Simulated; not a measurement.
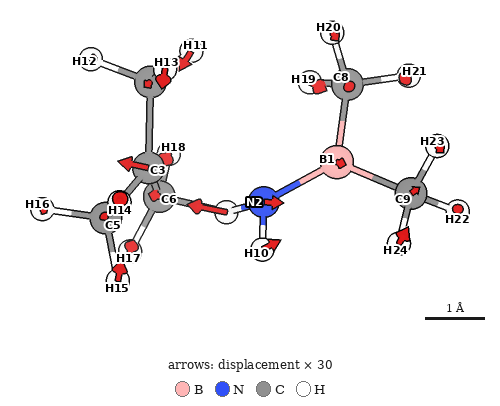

A saddle-point search of C$_{6}$H$_{16}$BN. The starting structure is drawn; red arrows show the displacements, magnified 30 times. The two geometries are superimposed by the best rigid fit.

The picture is a ball-and-stick view, seen at a tilt.

The reaction that was planned forms N2–H7 and breaks N2–C3, C6–H7 (atoms numbered from 1 in input order).

Computed with RKS PBE0-D4/def2-TZVP.

> Atoms of which element are displaced furthest, and by how much?

Hydrogen: up to 0.027 Å, against 0.019 Å for carbon.

> What happened in the run?

The largest move after the best rigid fit is that of an H atom, 0.027 Å. Largest moves by element: H 0.027 Å, C 0.019 Å, N 0.012 Å, B 0.007 Å. Near-neighbour distances that change, for instance: C–N 2.129 → 2.160 Å, H–N 1.412 → 1.440 Å, C–H 1.349 → 1.325 Å, C–H 1.094 → 1.085 Å. The search converged after 9 steps with a largest force component of 0.0083 eV/Å and a curvature of −29.46 eV/Å² along the mode that it followed.

Timing: the run behind this (24 atoms in its input) took 2.4 min of wall time on one NVIDIA H100 GPU, with 6 threads (processor not recorded). The GPU was shared, and the program was a development build.
